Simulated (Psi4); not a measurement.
**Single-point calculation of C3H5N**

C3H5N (isocyanoethane), SMILES [C-]#[N+]CC, computed with PBE/cc-pVDZ, RKS (Psi4 1.11).

The geometry comes from this level: PBE0-D4/def2-TZVP.

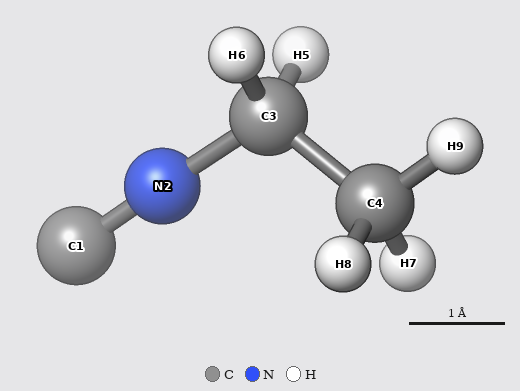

*The structure as given in the input (ball-and-stick view, seen at a tilt; atoms are numbered from 1 in the order of the input).*

Bond lengths as drawn: C–C 1.52 Å, C–H 1.09 Å and C–N 1.16 to 1.42 Å.

### The input (input.dat)
```
memory 2200 MB

molecule {
  C      1.232650     0.046730    -2.266050
  N      0.858980     0.253530    -1.182610
  C      0.382160     0.480090     0.131970
  C     -0.724640    -0.489270     0.504440
  H      1.227830     0.386240     0.818170
  H      0.029280     1.513070     0.189220
  H     -0.368360    -1.519080     0.457970
  H     -1.572560    -0.386940    -0.173920
  H     -1.065320    -0.284360     1.520790
  units angstrom
  symmetry c1
  no_reorient
  no_com
}

set basis cc-pVDZ
set puream true
set e_convergence 1e-09
set d_convergence 1e-08
set scf_type pk
set dft_radial_points 99
set dft_spherical_points 590

e_tot, wfn = energy('pbe', return_wfn=True)
```

Run on 1 thread of AMD EPYC (Zen 3), 176 GiB of memory available, shared host.

Launched with:
```bash
psi4 input.dat output.dat -n 1
```

### What the program printed
```
Psi4 1.11 release

   => Loading Basis Set <=

    Name: CC-PVDZ
    Role: ORBITAL
    Keyword: BASIS

         ---------------------------------------------------------
                                   SCF
                              RKS Reference
                        1 Threads,   2098 MiB Core
         ---------------------------------------------------------

  ==> Geometry <==

    Molecular point group: c1
    Full point group: C1

    Geometry (in Angstrom), charge = 0, multiplicity = 1:

       Center              X                  Y                   Z               Mass
    ------------   -----------------  -----------------  -----------------  -----------------
         C            1.232650000000     0.046730000000    -2.266050000000    12.000000000000
         N            0.858980000000     0.253530000000    -1.182610000000    14.003074004430
         C            0.382160000000     0.480090000000     0.131970000000    12.000000000000
         C           -0.724640000000    -0.489270000000     0.504440000000    12.000000000000
         H            1.227830000000     0.386240000000     0.818170000000     1.007825032230
         H            0.029280000000     1.513070000000     0.189220000000     1.007825032230
         H           -0.368360000000    -1.519080000000     0.457970000000     1.007825032230
         H           -1.572560000000    -0.386940000000    -0.173920000000     1.007825032230
         H           -1.065320000000    -0.284360000000     1.520790000000     1.007825032230

  Running in c1 symmetry.

  Rotational constants: A =      0.94053  B =      0.13330  C =      0.12207 [cm^-1]
  Rotational constants: A =  28196.46650  B =   3996.35698  C =   3659.47065 [MHz]
  Nuclear repulsion =  105.715644660212376

  Charge       = 0
  Multiplicity = 1
  Electrons    = 30
  Nalpha       = 15
  Nbeta        = 15

  ==> Algorithm <==

  SCF Algorithm Type is PK.
  DIIS enabled.
  MOM disabled.
  Fractional occupation disabled.
  Guess Type is SAD.
  Energy threshold   = 1.00e-09
  Density threshold  = 1.00e-08
  Integral threshold = 1.00e-12

  ==> Primary Basis <==

  Basis Set: CC-PVDZ
    Blend: CC-PVDZ
    Number of shells: 39
    Number of basis functions: 81
    Number of Cartesian functions: 85
    Spherical Harmonics?: true
    Max angular momentum: 2

  ==> DFT Potential <==

   => LibXC <=

    Version 7.1.2

   => Composite Functional: PBE <=

    PBE GGA Exchange-Correlation Functional

    Deriv               =              1
    GGA                 =           TRUE
    Meta                =          FALSE

    Exchange Hybrid     =          FALSE
    MP2 Hybrid          =          FALSE

   => Exchange Functionals <=

    1.0000     XC_GGA_X_PBE

   => Correlation Functionals <=

    1.0000     XC_GGA_C_PBE

   => LibXC Density Thresholds  <==

    XC_GGA_C_PBE:  1.00E-12
    XC_GGA_X_PBE:  1.00E-15

   => Molecular Quadrature <=

    Radial Scheme          =       TREUTLER
    Pruning Scheme         =           NONE
    Nuclear Scheme         =       TREUTLER

    Blocking Scheme        =         OCTREE
    BS radius alpha        =              1
    Pruning alpha          =              1
    Radial Points          =             99
    Spherical Points       =            590
    Total Points           =         495042
    Total Blocks           =           3526
    Max Points             =            256
    Max Functions          =             81
    Weights Tolerance      =       1.00E-15

  ==> Integral Setup <==

  Using in-core PK algorithm.
   Calculation information:
      Number of atoms:                   9
      Number of AO shells:              39
      Number of primitives:            113
      Number of atomic orbitals:        85
      Number of basis functions:        81

      Integral cutoff                 1.00e-12
      Number of threads:                 1

  Performing in-core PK
  Using 11032362 doubles for integral storage.
  We computed 303217 shell quartets total.
  Whereas there are 304590 unique shell quartets.

  ==> DiskJK: Disk-Based J/K Matrices <==

    J tasked:                  Yes
    K tasked:                   No
    wK tasked:                  No
    Memory [MiB]:              473
    Schwarz Cutoff:          1E-12

  Cached 100.0% of DFT collocation blocks in 1.074 [GiB].

  Minimum eigenvalue in the overlap matrix is 4.7665526870E-03.
  Reciprocal condition number of the overlap matrix is 8.5981670120E-04.
    Using symmetric orthogonalization.

  ==> Pre-Iterations <==

  SCF Guess: Superposition of Atomic Densities via on-the-fly atomic UHF (no occupation information).

   -------------------------
    Irrep   Nso     Nmo
   -------------------------
     A         81      81
   -------------------------
    Total      81      81
   -------------------------

  ==> Iterations <==

                        Total Energy        Delta E     RMS |[F,P]|

   @RKS iter SAD:  -171.25213546798992   -1.71252e+02   0.00000e+00
   @RKS iter   1:  -171.45248726662743   -2.00352e-01   9.96375e-03 ADIIS/DIIS
   @RKS iter   2:  -171.03151577958300    4.20971e-01   1.46653e-02 ADIIS/DIIS
   @RKS iter   3:  -171.71429405025276   -6.82778e-01   5.30575e-03 ADIIS/DIIS
   @RKS iter   4:  -171.79905253383703   -8.47585e-02   1.75746e-03 ADIIS/DIIS
   @RKS iter   5:  -171.80748156193636   -8.42903e-03   3.66321e-04 ADIIS/DIIS
   @RKS iter   6:  -171.80793603169025   -4.54470e-04   7.70001e-05 DIIS
   @RKS iter   7:  -171.80795278718711   -1.67555e-05   2.70484e-05 DIIS
   @RKS iter   8:  -171.80795515692884   -2.36974e-06   7.75893e-06 DIIS
   @RKS iter   9:  -171.80795535275308   -1.95824e-07   1.17315e-06 DIIS
   @RKS iter  10:  -171.80795535737337   -4.62029e-09   2.21681e-07 DIIS
   @RKS iter  11:  -171.80795535758321   -2.09837e-10   4.73781e-08 DIIS
   @RKS iter  12:  -171.80795535759324   -1.00329e-11   1.15112e-08 DIIS
   @RKS iter  13:  -171.80795535759324    0.00000e+00   1.30205e-09 DIIS
  Energy and wave function converged.

  ==> Post-Iterations <==

   Electrons on quadrature grid:
      Ntotal   =   29.9999975030 ; deviation = -2.497e-06

    Orbital Energies [Eh]
    ---------------------

    Doubly Occupied:

       1A    -14.023958     2A     -9.968027     3A     -9.913169
       4A     -9.912260     5A     -0.873894     6A     -0.732109
       7A     -0.622506     8A     -0.497035     9A     -0.447545
      10A     -0.402683    11A     -0.359451    12A     -0.350469
      13A     -0.293874    14A     -0.289948    15A     -0.242788

    Virtual:

      16A     -0.001279    17A      0.002147    18A      0.035454
      19A      0.072242    20A      0.080668    21A      0.096515
      22A      0.125216    23A      0.137766    24A      0.174909
      25A      0.288921    26A      0.352803    27A      0.356420
      28A      0.379583    29A      0.395283    30A      0.443785
      31A      0.497293    32A      0.528023    33A      0.541895
      34A      0.565310    35A      0.572020    36A      0.599622
      37A      0.605619    38A      0.619770    39A      0.635218
      40A      0.780574    41A      0.781658    42A      0.809085
      43A      0.935966    44A      0.966940    45A      0.970249
      46A      1.082917    47A      1.090101    48A      1.122945
      49A      1.156067    50A      1.222990    51A      1.315791
      52A      1.327193    53A      1.349452    54A      1.388869
      55A      1.438525    56A      1.494372    57A      1.512076
      58A      1.548006    59A      1.567105    60A      1.581320
      61A      1.607074    62A      1.625643    63A      1.658893
      64A      1.731917    65A      1.796575    66A      1.834837
      67A      1.866526    68A      1.883675    69A      1.970555
      70A      2.006650    71A      2.090273    72A      2.114746
      73A      2.173883    74A      2.307719    75A      2.341393
      76A      2.369914    77A      2.451221    78A      2.482868
      79A      2.652179    80A      2.669750    81A      3.107416

    Final Occupation by Irrep:
              A
    DOCC [    15 ]
    NA   [    15 ]
    NB   [    15 ]

  @RKS Final Energy:  -171.80795535759324

   => Energetics <=

    Nuclear Repulsion Energy =            105.7156446602123765
    One-Electron Energy =                -439.4712738255022941
    Two-Electron Energy =                 186.7136799486281120
    DFT Exchange-Correlation Energy =     -24.7660061409314416
    Empirical Dispersion Energy =           0.0000000000000000
    VV10 Nonlocal Energy =                  0.0000000000000000
    Total Energy =                       -171.8079553575932437

Computation Completed

Properties will be evaluated at   0.000000,   0.000000,   0.000000 [a0]

Properties computed using the SCF density matrix

 Multipole Moments:

 ------------------------------------------------------------------------------------
     Multipole            Electronic (a.u.)      Nuclear  (a.u.)        Total (a.u.)
 ------------------------------------------------------------------------------------

 L = 1.  Multiply by 2.5417464519 to convert [e a0] to [Debye]
 Dipole X            :        -18.7218215           18.1503470           -0.5714745
 Dipole Y            :         -3.0353268            3.2294286            0.1941018
 Dipole Z            :         30.2439817          -28.8067583            1.4372234
 Magnitude           :                                                    1.5588040

 ------------------------------------------------------------------------------------

	total time  =         35 seconds =       0.58 minutes

    Psi4 run time: 0:00:35.00
```

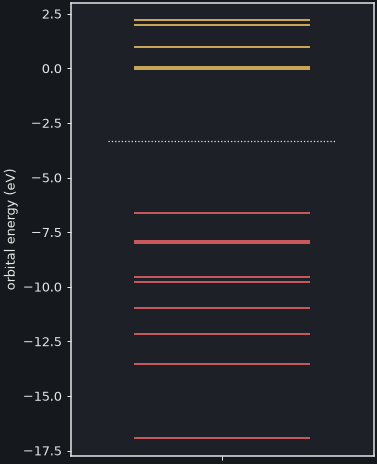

*Orbital energies near the frontier; the dotted line parts filled from empty levels, and levels within 0.02 eV of each other stand side by side.*

Highest filled −6.61 eV, lowest empty −0.03 eV, 6.58 eV apart.

### Results in brief

```csv
quantity,value
outcome,converged
total energy,−171.807955 hartree
basis functions,81
HOMO,−6.61 eV
LUMO,−0.03 eV
dipole moment,3.96 D
wall time,38 s
peak memory,1.4 GiB
```
